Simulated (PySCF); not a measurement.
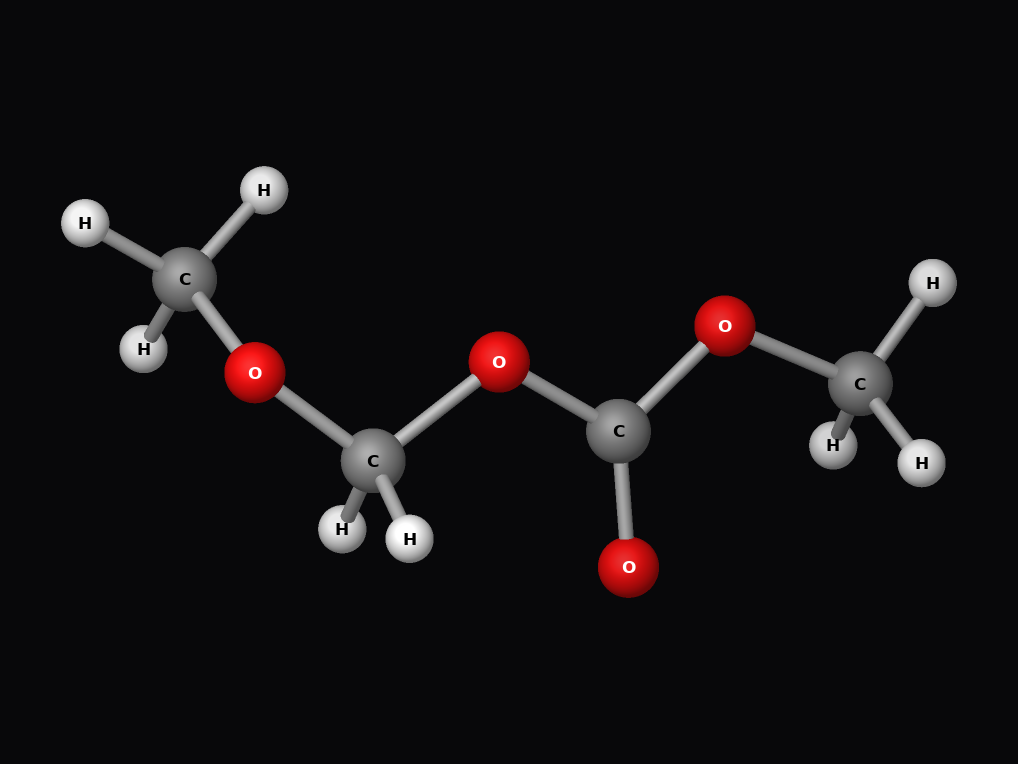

A ball-and-stick model of a molecule. Every bond is drawn as one stick, whatever its order.

Describe the molecule.

It has 16 atoms: 4 carbon, 8 hydrogen and 4 oxygen (C₄H₈O₄). Its SMILES string is `COCOC(=O)OC`. It has no ring. Among its groups: ether. The point group is C1. Coordination: 3 C tetrahedral; 3 O bent; 1 C trigonal planar.

The parts below concern this one geometry. Atoms keep their numbers from picture to picture. Computed geometry: PBE0-D3(BJ)/def2-SVP optimisation. No frequency run is at hand to confirm it as a minimum.

Geometry

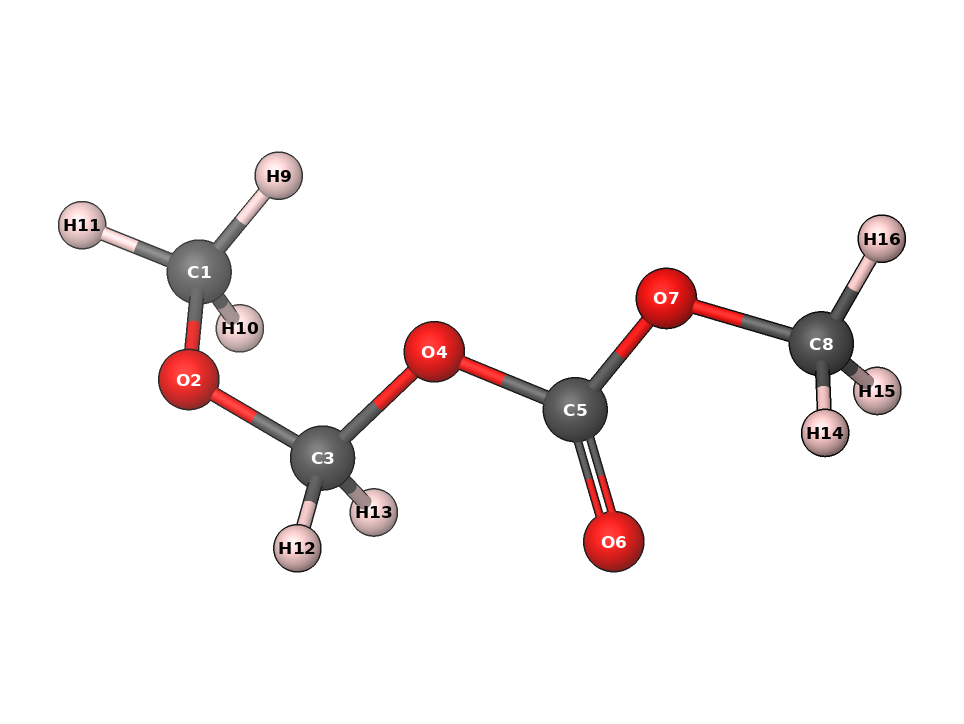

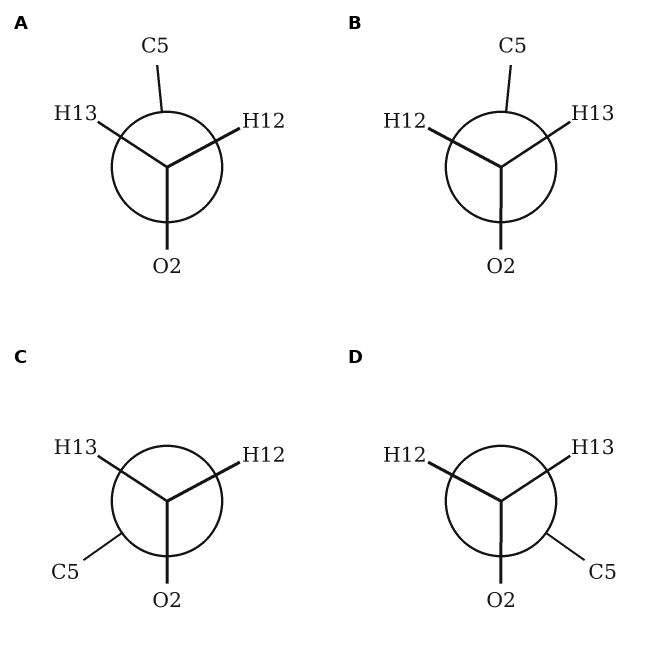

Depth is shown by fading: the farther an atom, the more it takes the colour of the background. Bonds that would overlap in a projection are set slightly apart. No frequency run is at hand to confirm it as a minimum.

Question: Which Newman projection shows the view along C3–O4, with C3 in front?

Answer: B. The torsion angle O2–C3–O4–C5 is −175°, antiperiplanar (anti).

NMR shielding

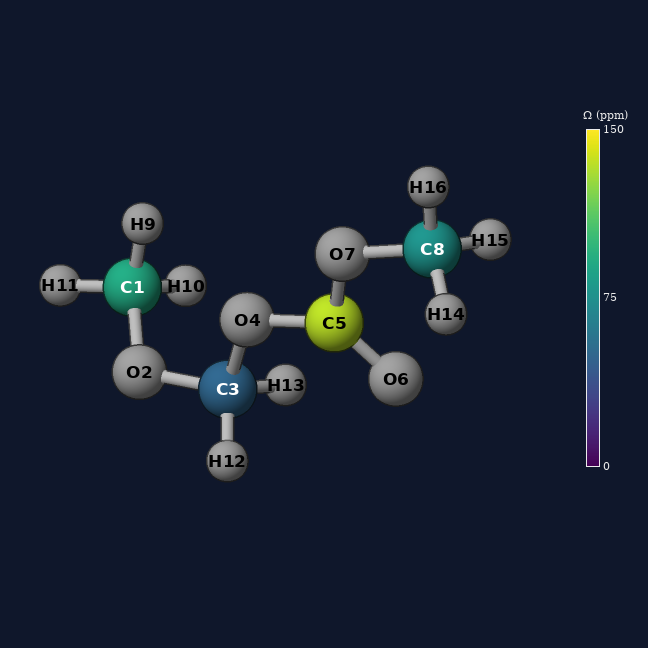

The C atoms are coloured by the span of their shielding tensor. No frequency run is at hand to confirm it as a minimum. Method: GIAO PBE0/pcSseg-1 NMR shielding, non-relativistic, IEF-PCM chloroform (PySCF 2.14.0). Principal shieldings σ11 ≤ σ22 ≤ σ33, span Ω = σ33 − σ11, skew κ = 3(σiso − σ22)/Ω.

Question: Which C atom has the most anisotropic shielding?

Answer: C5, with a span of 135 ppm.

Give the shielding tensors of the C atoms.

```tsv
atom	σ11	σ22	σ33	σiso	Ω	κ
C1	91.3	108.4	182.4	127.4	91.0	0.63
C3	64.9	85.3	114.3	88.2	49.4	0.17
C5	−58.5	56.5	76.2	24.7	134.7	−0.71
C8	101.6	110.2	178.9	130.3	77.3	0.78
```

Shieldings and span in ppm.

Levels of theory compared

No frequency run is at hand to confirm it as a minimum. Program: PySCF 2.14.0.

Compare HOMO–LUMO gap (eV), dipole (D), HOMO energy (eV) at these levels: PBE0/def2-SVPD; PBE0/def2-SVPD in chloroform (IEF-PCM); PBE0/def2-SVPD in dimethylsulfoxide (IEF-PCM); PBE0/pcSseg-1 in chloroform (IEF-PCM); PBE0/pcSseg-1 in dimethylsulfoxide (IEF-PCM).

| level | HOMO–LUMO gap (eV) | dipole (D) | HOMO energy (eV) |
| --- | --- | --- | --- |
| PBE0/def2-SVPD | 8.82 | 1.49 | −8.33 |
| PBE0/def2-SVPD in chloroform (IEF-PCM) | 8.86 | 1.77 | −8.32 |
| PBE0/def2-SVPD in dimethylsulfoxide (IEF-PCM) | 8.87 | 1.89 | −8.33 |
| PBE0/pcSseg-1 in chloroform (IEF-PCM) | 9.24 | 1.75 | −8.22 |
| PBE0/pcSseg-1 in dimethylsulfoxide (IEF-PCM) | 9.21 | 1.85 | −8.24 |

Polarisability

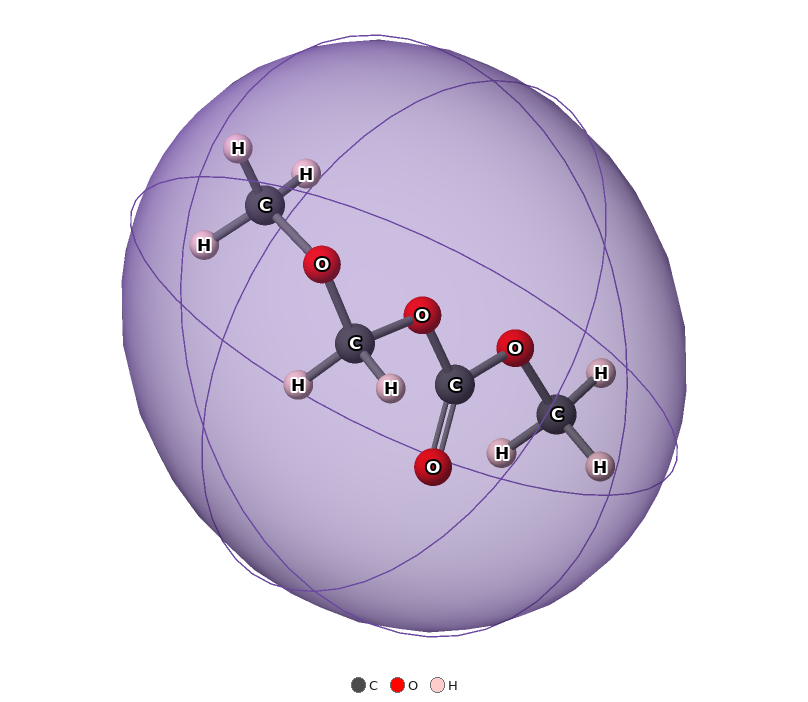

The ellipsoid shows the static dipole polarisability: its half-axes are proportional to the principal values. No frequency run is at hand to confirm it as a minimum. Method: PBE0/def2-SVPD in dimethylsulfoxide (IEF-PCM) (PySCF 2.14.0).

Question: How large and how anisotropic is the polarisability?

Answer: Principal values 71.3, 83.5, 97.6 bohr³; mean 84.1 bohr³ (12.47 Å³); anisotropy 22.9 bohr³, so the longest axis is 1.37 times the shortest.

Wall time of the runs with 16 atoms in the input: PBE0/pcSseg-1 NMR shielding (2 runs), 36 to 38 s each; TDDFT PBE0/def2-SVPD (3 runs), 64 to 84 s each; PBE0-D3(BJ)/def2-SVP geometry optimisation, 2.2 min. They ran on one thread (processor not recorded). This isn't a like-for-like benchmark.
